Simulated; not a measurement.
# SiC/Be2C/MgB2: a contact from a semiconductor to a metal, part 5 of 5

Wanted: barrier heights, local density of states and T(E) for SiC/Be2C/MgB2. The semiconductor is SiC zinc blende(111), undoped, with its far face capped by hydrogen, and the metal is MgB2 AlB2(0001), with Be2C fluorite(111) between them (whole trilayers). After relaxation the nearest pair at the metal is Mg–Be at 2.72 Å, at a slant. The common net has a side of 3.097 Å, which strains the semiconductor by +0.0 %, the layer between by +1.1 % and the metal by +0.9 %, against typed lattice constants near PBE's. The first steps treat the bulk crystals alone.

PBE DFT, plane waves, PAW files (the session's first sound run).

So far. Step 6 (T(E) from the semiconductor into the metal, atomic …): The semiconductor's channels close between -1.00 and +0.40 eV. In the worse lead the potential repeats within 101 meV, which the program flags as too much for a lead, so the metal lead, which has this step, is on the short side. At one or more of this run's solves the program warned of density in the dipole ramp over its bound, where dipole, forces and levels can be off.

## Step 9: A check of the settings: scf.eigensolver.kind = "davidson"

This step: PBE DFT, plane waves, PAW files; ballistic transmission by layer matching between semi-infinite leads; changed: scf.eigensolver.kind = "davidson".

System of this step: SiC/Be2C/MgB2. The cell holds 39 atoms: 9 C, 7 Si, 4 Be, 6 Mg, 12 B and 1 H. Its edges and angles: a = 3.097 Å, b = 3.097 Å, c = 57.977 Å, α = 90.0°, β = 90.0°, γ = 120.0°. Regions: left electrode, 14 atoms (7 C and 7 Si); barrier, 6 atoms (4 Be and 2 C); right electrode, 18 atoms (6 Mg and 12 B). Vacuum lies along c.

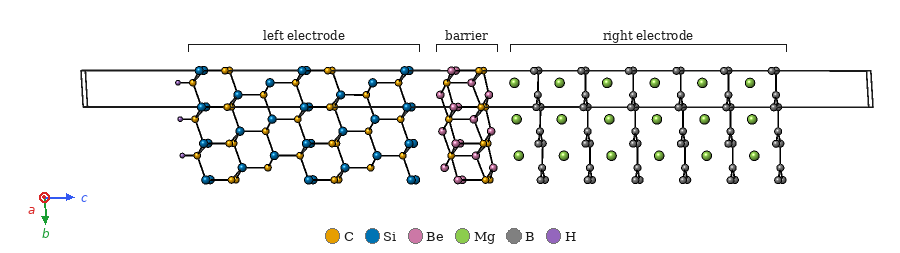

The cell of this step (carbon orange, silicon blue, beryllium pink, magnesium green, boron grey, hydrogen purple). Bonds to atoms that aren't drawn are left out. 1×3×1 cells are drawn. Some periodic images of atoms are drawn too.

It is meant to test whether the numerical route changes the result or only the time. Where the input is shown as a difference, that is against the step before, not the twin.

Input file input.yaml:

```yaml
crystal:
  lattice:
    - [3.097, 0.0, 0.0]
    - [-1.5485, 2.6820806755, 0.0]
    - [0.0, 0.0, 57.9771752106]
  atoms:
    - { symbol: C, position: [0.66666667, 0.33333333, 0.1397101527] }
    - { symbol: Si, position: [0.0, 0.0, 0.15061288] }
    - { symbol: C, position: [0.0, 0.0, 0.183325117] }
    - { symbol: Si, position: [0.33333333, 0.66666667, 0.1942278444] }
    - { symbol: C, position: [0.33333333, 0.66666667, 0.2269400814] }
    - { symbol: Si, position: [0.66666667, 0.33333333, 0.2378428088] }
    - { symbol: C, position: [0.66666667, 0.33333333, 0.2705550458] }
    - { symbol: Si, position: [0.0, 0.0, 0.2814577731] }
    - { symbol: C, position: [0.0, 0.0, 0.3141700101] }
    - { symbol: Si, position: [0.33333333, 0.66666667, 0.3250727375] }
    - { symbol: C, position: [0.33333333, 0.66666667, 0.3577849745] }
    - { symbol: Si, position: [0.66666667, 0.33333333, 0.3686877019] }
    - { symbol: C, position: [0.66666667, 0.33333333, 0.401493298] }
    - { symbol: Si, position: [0.0, 0.0, 0.4121217919] }
    - { symbol: Be, position: [0.33333333, 0.66666667, 0.4519216079] }
    - { symbol: C, position: [0.66666667, 0.33333333, 0.4629103479] }
    - { symbol: Be, position: [0.0, 0.0, 0.4715822639] }
    - { symbol: Be, position: [0.66666667, 0.33333333, 0.4945209841] }
    - { symbol: C, position: [0.0, 0.0, 0.5066970465] }
    - { symbol: Be, position: [0.33333333, 0.66666667, 0.51382955] }
    - { symbol: Mg, position: [0.66666667, 0.33333333, 0.5490989221] }
    - { symbol: B, position: [0.0, 0.0, 0.5768190474] }
    - { symbol: B, position: [0.33333333, 0.66666667, 0.5759894968] }
    - { symbol: Mg, position: [0.66666667, 0.33333333, 0.6065358061] }
    - { symbol: B, position: [0.0, 0.0, 0.6368388089] }
    - { symbol: B, position: [0.33333333, 0.66666667, 0.6368388089] }
    - { symbol: Mg, position: [0.66666667, 0.33333333, 0.6671418116] }
    - { symbol: B, position: [0.0, 0.0, 0.6974448144] }
    - { symbol: B, position: [0.33333333, 0.66666667, 0.6974448144] }
    - { symbol: Mg, position: [0.66666667, 0.33333333, 0.7277478172] }
    - { symbol: B, position: [0.0, 0.0, 0.7580508199] }
    - { symbol: B, position: [0.33333333, 0.66666667, 0.7580508199] }
    - { symbol: Mg, position: [0.66666667, 0.33333333, 0.7883538227] }
    - { symbol: B, position: [0.0, 0.0, 0.8186568255] }
    - { symbol: B, position: [0.33333333, 0.66666667, 0.8186568255] }
    - { symbol: Mg, position: [0.66666667, 0.33333333, 0.8489598283] }
    - { symbol: B, position: [0.0, 0.0, 0.879262831] }
    - { symbol: B, position: [0.33333333, 0.66666667, 0.879262831] }
    - { symbol: H, position: [0.66666667, 0.33333333, 0.120737169] }
kpoints:
  mp_grid: { grid: [12, 12, 1] }
scf:
  occupations: { method: fermi_dirac, width: 0.1 }
  max_iter: 150
  eigensolver: { kind: davidson }
hamiltonian:
  xc: pbe
efield:
  axis: 3
  dipole_correction: true
output:
  transmission:
    kmesh: [18, 18]
    e_range: [-2.5, 2.5]
    de: 0.05
    leads: [[5, 7], [29, 32]]
  dos: { projected: true, e_range: [-6, 5], de: 0.05 }
  write_potential: true
  write_density: true
  volumetric_format: npy
```

Started as:

```bash
$ dft run input.yaml --threads 4 --pin off --max-ram 16384MiB --backend cpu --events-out ev --progress --plain --runs-dir out
```

Numbers of over 12 decimals in the logs are rounded to 6 here.

The program printed:

```text
[...]
Crystal: 39 atoms, lattice volume = 481.582 Å³
Basis set: ecut = 420 eV, 9361 PW (Γ)
Bands: 124, of which v1, the nominal top of the filled ones, is band 85 counted from 1 (84 counted from 0)
Symmetry: 6 space group operations
[...]
k-points: 19 of 144 (time reversal used)
[...]
SCF iter   1: F=—  HF=-20512.349481 eV  |F-HF|=—  |Δ(HF+E_count)|=         —  Δρ=6.18e-3  dr2=3.36e1  ethr=1.77e-3  p=-0.208 e·Å  D=-7.83e-2 V/Å  ΔV_dip=4.54 eV  dr2_dipole=3.87e1  V_vac-E_F(+/−)=6.25/1.71 eV  ⟨swp⟩=12.3  Hψ=14089  notcnv=0  reapply=6
[...]
SCF iter  14: F=-20512.126858 eV  HF=-20512.126858 eV  |F-HF|=2.41e-8  |Δ(HF+E_count)|=   1.64e-8  Δρ=1.90e-6  dr2=2.76e-8  ethr=9.10e-11  p=-0.121 e·Å  D=-4.55e-2 V/Å  ΔV_dip=2.64 eV  dr2_dipole=8.34e-9  V_vac-E_F(+/−)=5.89/3.25 eV  ⟨swp⟩=3.2  Hψ=4190  notcnv=0  defer=5
the search or the solves at the SCF's close seem to have found levels that the self-consistency loop had missed (the run counts 5). By its estimate they hold under 1e-12 electrons; where the run keeps them, the occupations were computed again with them
[...]
SCF 1 converged in 14 iterations: F = -20512.126858 eV  dr2 = 2.76e-8
[...]
transmission: 174 of 1739 steps passed
transmission: 350 of 1739 steps passed
[...]
transmission: 1739 of 1739 steps passed
[...]
SCF converged after 14 iterations
Free energy (F): -20512.126858 eV
[...]
Internal energy: -20511.916164 eV  (E = F + TS)
E sigma→0 (E₀):  -20512.021511 eV
Entropy (-TS):   -0.210693 eV (-5.402 meV/atom)
Fermi energy:    6.260395 eV
Dipole field:    D = -0.045560 V/Å  (p = -0.121254 e·Å, saw-weighted, corrected)
Work function:   Φ+ = 5.8884 eV (in doubt: plateau slope 1.4e-2 eV/Å)   Φ− = 3.2483 eV
[...]
--- Band table (eV; the first three rows and the last of 19) ---
  k-point 0: bands = [... 81 lower, 6.9467, 6.9467, 7.5215, 7.5215, 7.6610, 8.7260, 8.8183, 9.9952, ... 35 higher]
  k-point 1: bands = [... 81 lower, 6.5442, 6.6546, 6.9909, 7.2653, 7.6346, 8.8090, 8.9410, 10.0514, ... 35 higher]
  k-point 2: bands = [... 81 lower, 5.9109, 6.0155, 6.3494, 6.6873, 7.4960, 9.0780, 9.2896, 10.0915, ... 35 higher]
  k-point 18: bands = [... 81 lower, 4.8473, 5.3727, 5.5936, 6.1555, 6.2340, 6.5291, 7.0408, 7.4494, ... 35 higher]
--- Transmission ---
  basis      : 73 plane waves across, 47 finite elements along
  points     : 37, standing for a mesh of 18 x 18
[...]
channels       : 0.000000e0 a spin
[...]
slowest decay  : 0.1653 /Å at (0.5000, 0.0000)
[...]
channels       : 7.901235e-1 a spin
[...]
slowest decay  : 0.1138 /Å at (0.3333, 0.1111)
  junction   : crystal 0 to crystal 1, 16.95 to 41.89 Å
    transmission   : 0.000000e0 a spin
[...]
```

It took 2.3 min on 4 threads of Arm Neoverse V2, shared host; peak memory 2.1 GiB; 9.1 min of CPU time.

Numbers from this step:

```yaml
free_energy: -20512.1269 eV
fermi_energy: 6.260 eV
potential_step_in_the_lower_lead: 7.6 meV
potential_step_in_the_upper_lead: 62 meV
```

One spin. Table of transmission, zone mean by energy, zero at the Fermi level:

```csv
energy (eV),"transmission, zone mean"
-2.500,0.366
-2.350,0.374
-2.000,0.191
-1.500,0.00198
-1.000,0
-0.500,0
0.000,0
0.500,9.3e-4
1.000,0.0195
1.500,0.0254
2.000,0.0212
2.500,0.0632
```

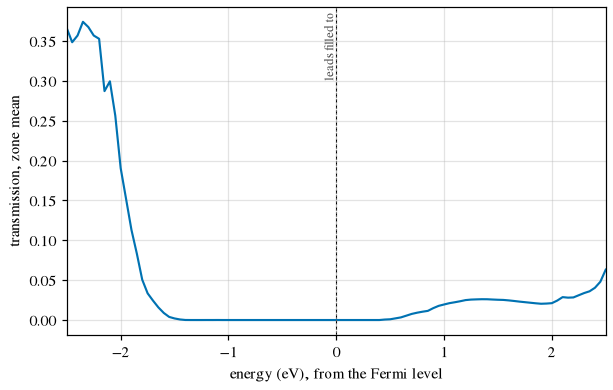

Transmission, zone mean, plotted against energy.

One spin. Table of open channels, zone mean by energy, zero at the Fermi level:

```csv
energy (eV),lower lead,upper lead
-2.5000,1.52,1.01
-2.2500,1.35,1.03
-2.0000,1.05,0.926
-1.7500,0.75,0.929
-1.5000,0.472,0.855
-1.2500,0.287,0.772
-1.0000,0.0648,0.827
-0.7500,0,0.920
-0.5000,0,0.846
-0.2500,0,0.827
0.0000,0,0.790
0.2500,0,0.716
0.5000,0.00926,0.620
0.7500,0.0648,0.596
1.0000,0.120,0.577
1.2500,0.176,0.614
1.5000,0.269,0.596
1.7500,0.343,0.633
2.0000,0.398,0.716
2.2500,0.528,0.772
2.5000,0.602,0.827
```

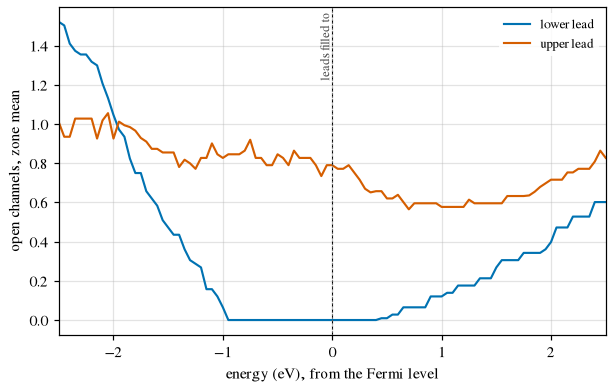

Open channels, zone mean, plotted against energy.

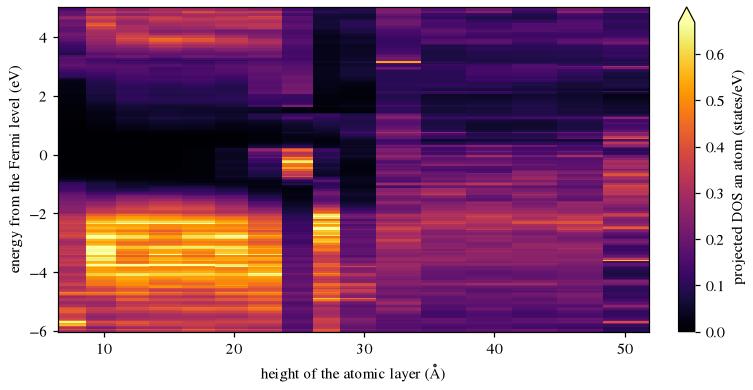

Projected DOS an atom over height of the atomic layer and energy from the Fermi level. Layers: H C Si C Si C Si C Si C Si C Si C Si Be C Be Be BeC Mg B2 Mg B2 Mg B2 Mg B2 Mg B2 Mg B2; projections on atoms miss part of the total, and the computed bands can run out at the top of the range; a column is the mean of 2 neighbouring layers, the last of those left over.

The mean transmission between -2.50 and +2.50 eV is 0.0493 against 0.0493 in the twin: no change within 1 %. At one or more of this run's solves the program warned of density in the dipole ramp over its bound, where dipole, forces and levels can be off.

## Step 10: Summary of results

* valence edge of the semiconductor lead against the Fermi level, 6 planes: -1.00 eV
* conduction edge of the semiconductor lead against the Fermi level, 6 planes: +0.45 eV
* valence edge of the semiconductor lead against the Fermi level, 9 planes: -1.00 eV
* conduction edge of the semiconductor lead against the Fermi level, 9 planes: +0.40 eV
* valence edge of the semiconductor lead against the Fermi level, 12 planes: -1.00 eV
* conduction edge of the semiconductor lead against the Fermi level, 12 planes: +0.40 eV

In words: The metal's Fermi level lies in the gap of the semiconductor, 0.45 eV under the first conduction channel and 1.00 eV over the last valence one, as read in the lead, away from the contact; bands can bend on the way there. The edges are read from the typed mesh and energy grid, to 0.05 eV at best. Adding 6 atomic planes to the layer under the metal moves the conduction edge by -0.05 eV, about one grid step or less. The semiconductor is undoped and only a few nanometres thick, with its far face capped by hydrogen. A semilocal functional narrows gaps, and the two barriers add up to the gap, so their sum is too small. No spin-orbit coupling, phonons, disorder or image charges enter; the interfaces are ordered, one cell wide and lattice-matched by strain. Semilocal gaps are too small, which can bring a band edge of the barrier nearer to the Fermi level than it is.

[Logs are printed without paths, hosts, clocks, repeated set-up lines and the standing remarks that a program may print on its own settings, such as how far it seeks lower states.]

[Hosts, paths, dates, database ids (printed as entryN), source tags and the programs' standing remarks are cut or masked in the printed files.]
